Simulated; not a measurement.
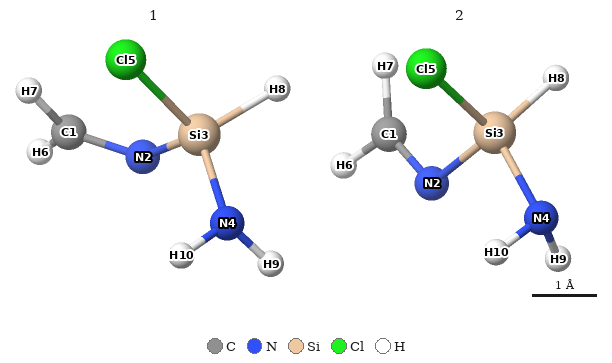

Two geometries of CH₅ClN₂Si (coarse preliminary run), drawn at one scale. One is the start of a relaxation, the other its converged end. The picture is a ball-and-stick view, seen from a free direction.

The calculation used RKS PBE-D4/def2-SVP. (force threshold 0.03 eV/Å; at most 200 steps)

Question: Which one is relaxed?

Answer: Structure 1 is the relaxed one. The start comes from a force field. The energy falls by 0.956 eV in 11 accepted moves (12 points after the start). Largest force component: 3.2 eV/Å at the start, 0.027 eV/Å at the end. The line search rejected the trial step at point 8 of the run, counted from 0. The atom that moves furthest after the best rigid fit is H7 (1.05 Å). Largest moves by element: H 1.05 Å, N 0.68 Å, Cl 0.31 Å, C 0.24 Å, Si 0.21 Å. Near-neighbour distances that change, for instance: N4–H9 1.100 → 1.023 Å, C1–H6 1.181 → 1.116 Å, Si3–H8 1.434 → 1.494 Å, N2–Si3 1.701 → 1.759 Å. Bond angles that change, for instance: Si3–N4–H9 102.1° → 118.6°, C1–N2–Si3 113.2° → 127.7°, N2–Si3–N4 100.4° → 113.9°. Among other motions, groups turn about N2–Si3 by about 60°.

Timing: a run of the calculation behind this (10 atoms in its input) needed 16 s of wall time on 4 threads of Arm Neoverse V2. The host was shared, so the time is rough. The program was a development build.
